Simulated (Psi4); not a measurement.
## Run report: GeHBr₃, single-point calculation

The run: single-point calculation of GeHBr₃, SMILES [Br][GeH]([Br])[Br]. Method and program: B3LYP/def2-TZVPP, RKS, dispersion D4 (Psi4 1.11).

The geometry was optimised with PBE0/def2-TZVP (4 decimals).

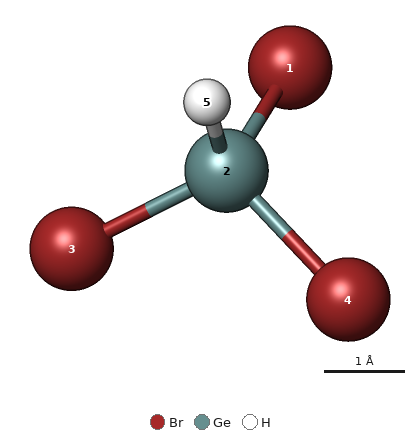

**Figure 1.** The structure as given in the input (ball-and-stick view, seen at a tilt; atoms are numbered from 1 in the order of the input). Sticks mark near contacts.

Input (run.py):
```python
import psi4
from rdkit import Chem

psi4.set_memory(3300000000)
psi4.set_num_threads(2)
psi4.core.set_output_file('psi4.out', False)

rd = Chem.SDMolSupplier('br3geh.sdf', removeHs=False, sanitize=False)[0]
xyz = rd.GetConformer().GetPositions()
atoms = '\n'.join(f'{a.GetSymbol()} {x:.4f} {y:.4f} {z:.4f}' for a, (x, y, z) in zip(rd.GetAtoms(), xyz))
geom = psi4.geometry('0 1\n' + atoms + '\nsymmetry c1')

psi4.set_options({
    'basis': 'def2-TZVPP',
    'scf_type': 'df',
    'dft_radial_points': 99,
    'dft_spherical_points': 590,
})

e = psi4.energy('b3lyp-d4')
print(f'b3lyp-d4 energy: {e:.10f} Eh')
```

File br3geh.sdf:
```

     RDKit          3D

  5  4  0  0  0  0  0  0  0  0999 V2000
   -0.9092    0.3507    2.0105 Br  0  0  0  0  0  0  0  0  0  0  0  0
   -0.0575    0.1158   -0.0968 Ge  0  0  0  0  0  4  0  0  0  0  0  0
    2.2245    0.1667    0.0088 Br  0  0  0  0  0  0  0  0  0  0  0  0
   -0.7246   -1.8978   -0.9476 Br  0  0  0  0  0  0  0  0  0  0  0  0
   -0.5637    1.2469   -0.9908 H   0  0  0  0  0  0  0  0  0  0  0  0
  2  1  1  0
  3  2  1  0
  4  2  1  0
  5  2  1  0
M  END
$$$$
```

Hardware: 2 threads of Intel Xeon @ 2.50GHz (Skylake/Cascade Lake), 189 GiB of memory available, shared host.

Command:
```bash
python run.py
```

Log:
```
=> Loading Basis Set <=

    Name: DEF2-TZVPP
    Role: ORBITAL
    Keyword: BASIS

   => B3LYP-D4(BJ,EEQ)ATM: Empirical Dispersion <=

        a1 =       0.408680
        a2 =       4.538071
       alp =      16.000000
        s6 =       1.000000
        s8 =       2.029294
        s9 =       1.000000
        ga =       3.000000
        gc =       2.000000
        wf =       6.000000

         ---------------------------------------------------------
                                   SCF
                              RKS Reference
                        2 Threads,   3147 MiB Core
         ---------------------------------------------------------

  ==> Geometry <==

    Molecular point group: c1
    Full point group: C1

    Geometry (in Angstrom), charge = 0, multiplicity = 1:

       Center              X                  Y                   Z               Mass
    ------------   -----------------  -----------------  -----------------  -----------------
         BR          -1.043305315760     0.668721261427     1.765307254997    78.918337600000
         GE          -0.191605315760     0.433821261427    -0.341992745003    73.921177761000
         BR           2.090394684240     0.484721261427    -0.236392745003    78.918337600000
         BR          -0.858705315760    -1.579778738573    -1.192792745003    78.918337600000
         H           -0.697805315760     1.564921261427    -1.235992745003     1.007825032230

  Running in c1 symmetry.

  Rotational constants: A =      0.02884  B =      0.02876  C =      0.01541 [cm^-1]
  Rotational constants: A =    864.60873  B =    862.31486  C =    462.09205 [MHz]
  Nuclear repulsion = 1329.191056013662092

  Charge       = 0
  Multiplicity = 1
  Electrons    = 138
  Nalpha       = 69
  Nbeta        = 69

  ==> Algorithm <==

  SCF Algorithm Type is DF.
  DIIS enabled.
  MOM disabled.
  Fractional occupation disabled.
  Guess Type is SAD.
  Energy threshold   = 1.00e-06
  Density threshold  = 1.00e-06
  Integral threshold = 1.00e-12

  ==> Primary Basis <==

  Basis Set: DEF2-TZVPP
    Blend: DEF2-TZVPP
    Number of shells: 70
    Number of basis functions: 206
    Number of Cartesian functions: 235
    Spherical Harmonics?: true
    Max angular momentum: 3

  ==> DFT Potential <==

   => LibXC <=

    Version 7.1.2

   => Composite Functional: B3LYP-D4BJEEQATM <=

    B3LYP-d4bjeeqatm Hyb-GGA Exchange-Correlation Functional

    Deriv               =              1
    GGA                 =           TRUE
    Meta                =          FALSE

    Exchange Hybrid     =           TRUE
    MP2 Hybrid          =          FALSE

   => Exchange Functionals <=

    0.0800   Slater exchange
    0.7200         Becke 88

   => Exact (HF) Exchange <=

    0.2000               HF

   => Correlation Functionals <=

    0.1900   Vosko, Wilk & Nusair (VWN5_RPA)
    0.8100   Lee, Yang & Parr

   => LibXC Density Thresholds  <==

    XC_HYB_GGA_XC_B3LYP:  1.00E-15

   => Molecular Quadrature <=

    Radial Scheme          =       TREUTLER
    Pruning Scheme         =           NONE
    Nuclear Scheme         =       TREUTLER

    Blocking Scheme        =         OCTREE
    BS radius alpha        =              1
    Pruning alpha          =              1
    Radial Points          =             99
    Spherical Points       =            590
    Total Points           =         267498
    Total Blocks           =           2034
    Max Points             =            256
    Max Functions          =            180
    Weights Tolerance      =       1.00E-15

   => Loading Basis Set <=

    Name: (DEF2-TZVPP AUX)
    Role: JKFIT
    Keyword: DF_BASIS_SCF

  ==> Integral Setup <==

  DFHelper Memory: AOs need 0.334 GiB; user supplied 1.290 GiB.
  SCF_SUBTYPE=INCORE selected. In-core MEM_DF algorithm will be used.
  Using in-core AOs.

  ==> MemDFJK: Density-Fitted J/K Matrices <==

    J tasked:                   Yes
    K tasked:                   Yes
    wK tasked:                   No
    Memory [MiB]:              1320
    Algorithm:                 Core
    Schwarz Cutoff:           1E-12
    Mask sparsity (%):       8.0828
    Fitting Condition:        1E-10

   => Auxiliary Basis Set <=

  Basis Set: (DEF2-TZVPP AUX)
    Blend: DEF2-UNIVERSAL-JKFIT
    Number of shells: 246
    Number of basis functions: 1082
    Number of Cartesian functions: 1504
    Spherical Harmonics?: true
    Max angular momentum: 5

  Cached 100.0% of DFT collocation blocks in 1.016 [GiB].

  Minimum eigenvalue in the overlap matrix is 5.0112883673E-03.
  Reciprocal condition number of the overlap matrix is 1.0582534901E-03.
    Using symmetric orthogonalization.

  ==> Pre-Iterations <==

  SCF Guess: Superposition of Atomic Densities via on-the-fly atomic UHF (no occupation information).

   -------------------------
    Irrep   Nso     Nmo
   -------------------------
     A        206     206
   -------------------------
    Total     206     206
   -------------------------

  ==> Iterations <==

                           Total Energy        Delta E     RMS |[F,P]|

   @DF-RKS iter SAD: -9792.81310878447948   -9.79281e+03   0.00000e+00
   @DF-RKS iter   1: -9798.06360998335913   -5.25050e+00   1.91986e-02 DIIS/ADIIS
   @DF-RKS iter   2: -9794.59402228608087    3.46959e+00   3.20475e-02 DIIS/ADIIS
   @DF-RKS iter   3: -9800.23868278796908   -5.64466e+00   4.04242e-03 DIIS/ADIIS
   @DF-RKS iter   4: -9800.30269651880735   -6.40137e-02   1.81725e-03 DIIS/ADIIS
   @DF-RKS iter   5: -9800.33805969852619   -3.53632e-02   4.73555e-04 DIIS/ADIIS
   @DF-RKS iter   6: -9800.34408692856414   -6.02723e-03   4.91689e-05 DIIS
   @DF-RKS iter   7: -9800.34413123739432   -4.43088e-05   1.43794e-05 DIIS
   @DF-RKS iter   8: -9800.34413571472578   -4.47733e-06   2.15106e-06 DIIS
   @DF-RKS iter   9: -9800.34413582644083   -1.11715e-07   5.55969e-07 DIIS
  Energy and wave function converged.

  ==> Post-Iterations <==

   Electrons on quadrature grid:
      Ntotal   =  137.9999999655 ; deviation = -3.453e-08

    Orbital Energies [Eh]
    ---------------------

    Doubly Occupied:

       1A   -482.873750     2A   -482.873552     3A   -482.873457
       4A   -398.830339     5A    -62.522049     6A    -62.521855
       7A    -62.521759     8A    -56.337572     9A    -56.337376
      10A    -56.337280    11A    -56.334930    12A    -56.334903
      13A    -56.334735    14A    -56.334709    15A    -56.334640
      16A    -56.334613    17A    -49.868906    18A    -44.390305
      19A    -44.390301    20A    -44.389008    21A     -8.712987
      22A     -8.712796    23A     -8.712699    24A     -6.540755
      25A     -6.540560    26A     -6.540461    27A     -6.532321
      28A     -6.532239    29A     -6.532130    30A     -6.532051
      31A     -6.532036    32A     -6.531953    33A     -6.304640
      34A     -4.477242    35A     -4.477235    36A     -4.473452
      37A     -2.655665    38A     -2.655473    39A     -2.655364
      40A     -2.653173    41A     -2.653114    42A     -2.652981
      43A     -2.652918    44A     -2.652892    45A     -2.652825
      46A     -2.646362    47A     -2.646359    48A     -2.646173
      49A     -2.646172    50A     -2.646077    51A     -2.646074
      52A     -1.300709    53A     -1.300702    54A     -1.297397
      55A     -1.296369    56A     -1.296361    57A     -0.818980
      58A     -0.786499    59A     -0.786299    60A     -0.565460
      61A     -0.413408    62A     -0.399332    63A     -0.399160
      64A     -0.330230    65A     -0.330173    66A     -0.318401
      67A     -0.315149    68A     -0.315006    69A     -0.306166

    Virtual:

      70A     -0.086657    71A     -0.020726    72A     -0.020462
      73A      0.026497    74A      0.128894    75A      0.141251
      76A      0.141306    77A      0.151466    78A      0.151496
      79A      0.170548    80A      0.181999    81A      0.182105
      82A      0.221557    83A      0.221573    84A      0.224451
      85A      0.229191    86A      0.234708    87A      0.243003
      88A      0.243063    89A      0.254905    90A      0.264966
      91A      0.265138    92A      0.302310    93A      0.319235
      94A      0.319552    95A      0.389214    96A      0.415752
      97A      0.415894    98A      0.439962    99A      0.460659
     100A      0.460781   101A      0.494620   102A      0.515029
     103A      0.515218   104A      0.564600   105A      0.581565
     106A      0.599491   107A      0.599598   108A      0.799328
     109A      0.799480   110A      0.880706   111A      0.889213
     112A      0.889406   113A      0.929567   114A      0.930047
     115A      0.963524   116A      0.969542   117A      0.969634
     118A      1.032253   119A      1.080596   120A      1.101908
     121A      1.102078   122A      1.133599   123A      1.172220
     124A      1.172560   125A      1.297626   126A      1.333778
     127A      1.333975   128A      1.341643   129A      1.342304
     130A      1.345371   131A      1.345676   132A      1.385471
     133A      1.385592   134A      1.415927   135A      1.416190
     136A      1.424536   137A      1.469449   138A      1.470245
     139A      1.492835   140A      1.505591   141A      1.505674
     142A      1.506975   143A      1.507104   144A      1.507257
     145A      1.512214   146A      1.517684   147A      1.536916
     148A      1.537492   149A      1.578105   150A      1.581909
     151A      1.581943   152A      1.602993   153A      1.603315
     154A      1.613125   155A      1.641407   156A      1.641629
     157A      1.665940   158A      1.668050   159A      1.706258
     160A      1.728049   161A      1.728341   162A      1.824496
     163A      1.832358   164A      1.832740   165A      1.913468
     166A      1.925031   167A      1.925748   168A      1.968386
     169A      2.069064   170A      2.069491   171A      2.480765
     172A      2.662981   173A      2.663284   174A      2.762419
     175A      2.762657   176A      2.778370   177A      3.253535
     178A      3.253766   179A      3.583948   180A      3.584292
     181A      3.792244   182A      3.882375   183A      3.883003
     184A      3.946319   185A      3.946398   186A      3.976296
     187A      3.978177   188A      3.979378   189A      3.979755
     190A      3.980287   191A      4.006212   192A      4.006402
     193A      4.103948   194A      4.104300   195A      4.110805
     196A      4.115898   197A      4.127520   198A      4.127652
     199A      4.388238   200A      4.695550   201A      4.696183
     202A      4.697660   203A      5.887847   204A      7.476929
     205A      7.477086   206A      7.510207

    Final Occupation by Irrep:
              A
    DOCC [    69 ]
    NA   [    69 ]
    NB   [    69 ]

  @DF-RKS Final Energy: -9800.34413582644083

   => Energetics <=

    Nuclear Repulsion Energy =           1329.1910560136620916
    One-Electron Energy =              -16295.3872901925351471
    Two-Electron Energy =                5450.1527734129740566
    DFT Exchange-Correlation Energy =    -284.2875882644797798
    Empirical Dispersion Energy =          -0.0130867960614099
    VV10 Nonlocal Energy =                  0.0000000000000000
    Total Energy =                      -9800.3441358264408336

Computation Completed

Properties will be evaluated at   0.000000,   0.000000,   0.000000 [a0]

Properties computed using the SCF density matrix

 Multipole Moments:

 ------------------------------------------------------------------------------------
     Multipole            Electronic (a.u.)      Nuclear  (a.u.)        Total (a.u.)
 ------------------------------------------------------------------------------------

 L = 1.  Multiply by 2.5417464519 to convert [e a0] to [Debye]
 Dipole X            :          0.3036471           -0.4454719           -0.1418248
 Dipole Y            :         -0.6641132            0.9929265            0.3288133
 Dipole Z            :          0.5279167           -0.7851790           -0.2572622
 Magnitude           :                                                    0.4409267

 ------------------------------------------------------------------------------------

	total time  =         33 seconds =       0.55 minutes
```

Standard output:
```
b3lyp-d4 energy: -9800.3441358264 Eh
```

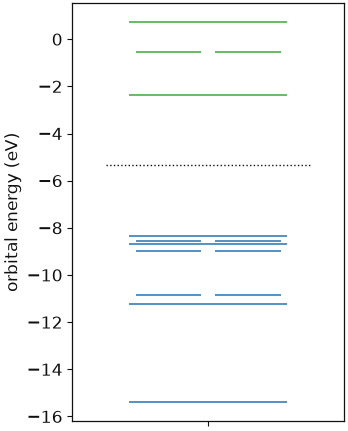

**Figure 2.** Orbital energies near the frontier; the dotted line parts filled from empty levels, and levels within 0.02 eV of each other stand side by side. Highest filled −8.33 eV, lowest empty −2.36 eV, 5.97 eV apart.

Summary:

- outcome: converged
- total energy: −9800.344136 hartree
- dispersion energy: −0.013087 hartree
- basis functions: 206
- HOMO: −8.33 eV
- LUMO: −2.36 eV
- dipole moment: 1.12 D
- wall time: 37 s (CPU time 79 s)
- peak memory: 1.7 GiB
